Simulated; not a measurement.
**GaH···H2O: density, localisation and related maps**

```yaml
atoms:
  - { symbol: Ga, position_ang: [-0.2702, -0.3921, -1.0038] }
  - { symbol: O, position_ang: [1.2263, 0.3121, 1.4731] }
  - { symbol: H, position_ang: [0.9890, -0.3945, 2.0866] }
  - { symbol: H, position_ang: [1.8042, -0.1440, 0.8210] }
  - { symbol: H, position_ang: [-1.7040, 0.3371, -0.5484] }
```

Not at a stationary point (largest force 1.0 eV/Å).

All numbers below come from RKS PBE0/def2-SVP.

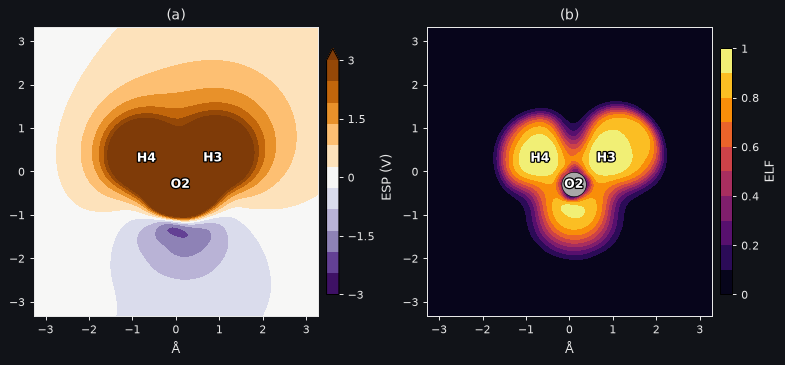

Figure 1. (a) molecular electrostatic potential; (b) electron localisation function on the plane of atoms H3, O2 and H4. Grey discs cover the atomic cores in the ELF map.

Interpret the plot.

- Atoms in the plane: O and H.
- O–H (0.97 Å): the ELF climbs to about 1 towards the hydrogen, as it does in any bond to H; an ordinary covalent bond to hydrogen.
- The ELF also peaks beside O2, away from the bonds: lone-pair regions.
- Outside the dense part of the complex the potential is most negative (−2.0 V) near O2.

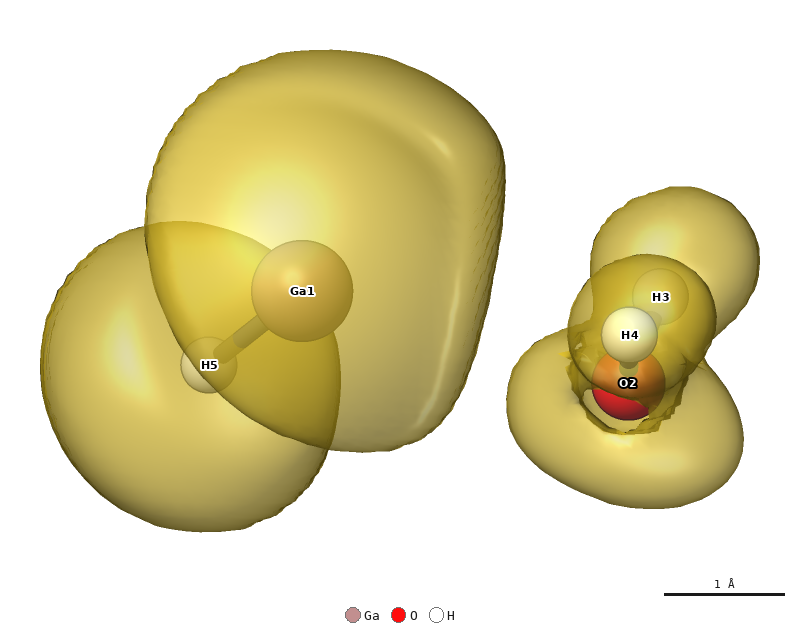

Figure 2. Isosurface of the ELF at 0.8 (yellow), seen from one side. Core shells and regions of very low density are left out.

Describe the localisation domains.

The surface consists of one region around a hydrogen nucleus, one lobe on Ga, pointing away from the bonds (lone pairs) and one joined region spread over several atoms (H, O), in which their bonds and any lone pairs are merged. Profiles from the grid: Ga1···O2 (2.98 Å): the ELF dips to about 0.10 between them.

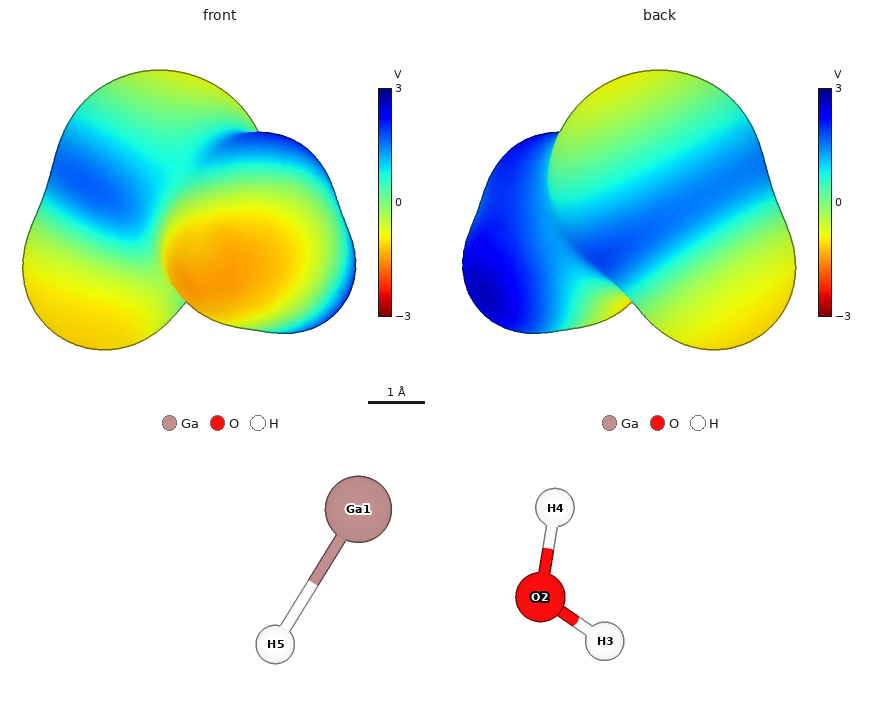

Figure 3. The molecular electrostatic potential painted on the density surface at 0.002 e/bohr³, seen from the front and from behind; red is negative and blue positive. The bare structure is drawn below in the same view.

Describe the electrostatic potential map.

The most negative region (about −1.5 V, or −35 kcal/mol for a unit charge) lies over O2, the most positive (about +2.6 V, or +60 kcal/mol for a unit charge) over H3. O2 is a likely acceptor of a hydrogen bond.

Timing: the PBE0/def2-SVP relaxation behind this (5 atoms in its input) took 24 s (wall time) on one thread of AMD EPYC 7R43 (Zen 3), with a peak memory of 0.13 GiB. Command: `dft run input.yaml --threads 1 --pin off --max-ram 2048MiB --backend cpu --events-out ev --progress --plain --runs-dir out`. The host was shared with other jobs. The program was a development build.
